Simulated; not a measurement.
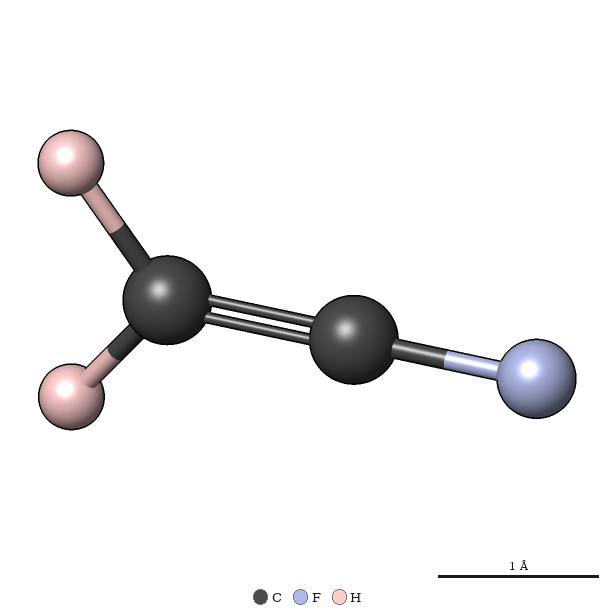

The picture shows the input geometry.

The calculation was set up as follows.

```yaml
crystal:
  periodic: [false, false, false]
  atoms:
    - {symbol: C, position_ang: [-0.209340, 0.255940, -0.354510]}
    - {symbol: C, position_ang: [0.327260, -0.402890, 0.554530]}
    - {symbol: F, position_ang: [0.854420, -1.047370, 1.445910]}
    - {symbol: H, position_ang: [-0.515360, -0.129240, -1.334470]}
    - {symbol: H, position_ang: [-0.456980, 1.323560, -0.311450]}
basis:
  gaussian: {orbitals: cc-pVDZ}
total_charge: 1
hamiltonian: {xc: pbe, dispersion: d4}
md: {n_steps: 40, timestep: 0.25, temperature: 200, ensemble: nvt_nose_hoover, seed: 674, initial_velocities: maxwell_boltzmann}
```

Command:

```sh
dft run in.yaml --threads 2 --pin off --events-out ev --progress --plain --max-ram 3481MiB
```

Output (its end):

```
mean field -4806.35726241 eV, -176.6303715277 hartree, gradient 1.9e-5 eV, S^2 0.000000; 0 other end points of the search recorded, 0 dependent functions left out
the calculation of the forces begins
reference -4806.35728029 eV, -176.6303721846 hartree; 11, 11 occupied and 41, 41 virtual orbitals, 612 factors
md step    39: t =     9.75 fs  T =    98.2 K  F+E_penalty+E_count = -4806.39262846 eV  E_kin = 0.038091 eV  conserved = -4806.35414767 eV  (30 SCF iters)
these checks for a lower state are left out or cut short: starts, cluster_reference, orbital_swaps, neighbouring_geometries, increment
612 factors; their error is unknown
mean field -4806.35407491 eV, -176.6302543892 hartree, gradient 1.9e-5 eV, S^2 0.000000; 0 other end points of the search recorded, 0 dependent functions left out
the calculation of the forces begins
reference -4806.35409278 eV, -176.6302550459 hartree; 11, 11 occupied and 41, 41 virtual orbitals, 612 factors
612 factors; their error is unknown
mean field -4806.35407491 eV, -176.6302543892 hartree, gradient 2.6e-5 eV, S^2 0.000000; 1 other end points of the search recorded, 0 dependent functions left out
the calculation of the forces begins
reference -4806.35409278 eV, -176.6302550459 hartree; 11, 11 occupied and 41, 41 virtual orbitals, 612 factors
md step    40: t =    10.00 fs  T =    90.0 K  F+E_penalty+E_count = -4806.38944341 eV  E_kin = 0.034904 eV  conserved = -4806.35414447 eV  (25 SCF iters)
Total energy: -4806.38946128 eV, -176.6315548144 hartree
Atom 0 at    -0.222901     0.314994    -0.389936 Å, force     1.136170    -2.306332     1.852066 eV/Å
Atom 1 at     0.318448    -0.442174     0.539096 Å, force    -0.323310     1.614525    -0.026144 eV/Å
Atom 2 at     0.867883    -1.052390     1.469463 Å, force    -0.443840     0.181405    -1.000604 eV/Å
Atom 3 at    -0.478596    -0.316283    -1.253745 Å, force    -0.283474     0.092971    -0.774704 eV/Å
Atom 4 at    -0.480895     1.369655    -0.230065 Å, force    -0.085546     0.417431    -0.050614 eV/Å
Dipole moment:    -0.223101     0.221612    -0.354530 e Å
```

The run converged.

Time and hardware: the calculation behind this (5 atoms in its input) needed 19 s on 2 threads of Arm Neoverse V1. The host was shared with other jobs. The program was a development build.
